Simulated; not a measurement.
# HO+ (singlet): trial inputs and their diagnosis at distance O1–H2 = 3.555 Å

1 input is run for HO+ (singlet) as typed; the log has to tell whether the result can be used and what must change.

Method: the settings change from run to run; program: unnamed code, Gaussian basis.

30 further runs of the same task are left out: 2 for a known fault of the program, 18 that didn't finish, 10 set aside as unsound or not needed.

## (1) The system

The geometry derives from a PBE0/def2-TZVP stationary point (not a proven minimum). One bond is set to the value named and the two fragments are kept rigid.

2 atoms, charge 1, spin multiplicity 1.

Atoms are counted from 1 here; the program's logs count them from 0.

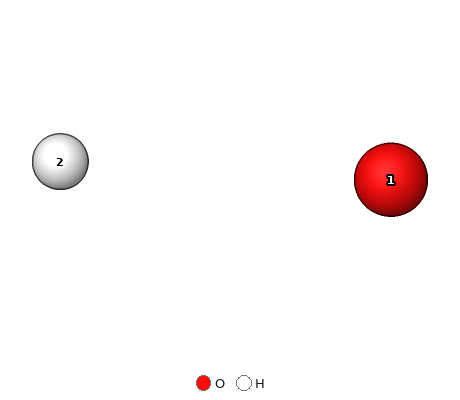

The geometry (oxygen red, hydrogen white); atoms are numbered from 1 in the order of the file.

As a file:

```xyz
2
charge 1, multiplicity 1
O     0.00000    0.00000    0.00000
H     0.00000    0.00000    3.55500
```

## (2) Input 1

File in.yaml:

```yaml
crystal:
  periodic: [false, false, false]
  atoms:
    - {symbol: O, position_ang: [0.000000, 0.000000, 0.000000]}
    - {symbol: H, position_ang: [0.000000, 0.000000, 3.555000]}
basis:
  gaussian: {orbitals: "6-31++G**"}
total_charge: 1
correlation: {method: sc_nevpt2, electrons: valence, active_space: {window: {electrons: 2, orbitals: 2}}}
accuracy: high
scf: {lower_state_search: light}
magnetization: {spin_polarized: true, initial_magnetization: 0}
```

On the command line:

```bash
$ dft run in.yaml --threads 1 --pin off --events-out ev --progress --plain --max-ram 2393MiB
```

Standard output:

```text
Error: invalid value for `correlation.active_space`: it starts from restricted Hartree–Fock orbitals; set hamiltonian.xc: hf without magnetization.spin_polarized
```

It took 0.03 s on 1 thread of Arm Neoverse V1, shared host.

What is wrong: The run was refused. An active space is asked on unrestricted orbitals. Cure: drop spin_polarized: true.

## (3) How the runs ended

```
input                  level    ended                                              cause    time
    1  NEVPT2(2,2)/6-31++G**  refused  an active space is asked on unrestricted orbitals  0.03 s
```

1 refused.
